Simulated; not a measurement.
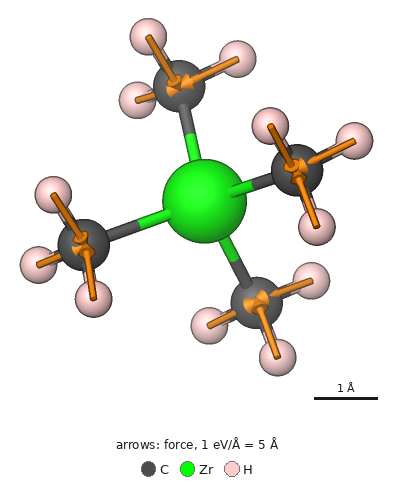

Starting geometry of C₄H₁₂Zr with the computed forces as orange arrows. Style: ball-and-stick. Shown at a tilt.

The start comes from GFN2-xTB.

Computed with an electronic-structure code, RKS PBE0-D4/def2-TZVP. (force threshold 0.005 eV/Å; at most 150 steps)

> What follows when this structure is relaxed?

It isn't relaxed: the largest force vector, on H atoms, is 0.24 eV/Å. The final displacements follow the starting forces only in part (cosine between the two patterns 0.42). The atom that moves furthest after the best rigid fit is an H atom (1.08 Å). Largest moves by element: H 1.08 Å, C 0.15 Å, Zr 0.01 Å. Some distances before and after: C–Zr 2.240 → 2.217 Å, C–H 1.105 → 1.097 Å. Among other motions, groups turn about C–Zr by about 55°, C–Zr by about 55°, C–Zr by about 55°. After 24 accepted moves (27 points after the start) the energy has fallen by 0.078 eV. Largest force component: 0.24 eV/Å at the start, 0.0027 eV/Å at the end. The line search rejected the trial steps at points 5, 8, 14 of the run, counted from 0. The forces were under the threshold at step 21 (counted from 0), but the run went on from there.

Run time: the PBE0-D4/def2-TZVP relaxation behind this (17 atoms in its input) took 53 s (wall time) on one NVIDIA H100 GPU, with 2 threads of AMD EPYC 7R13. Command: `dft run in.yaml --threads 2 --pin off --events-out ev --progress --plain --max-ram 22528MiB --backend cuda --devices 0, --max-vram 18GiB`. The host and GPU were shared, and the program was a development build.
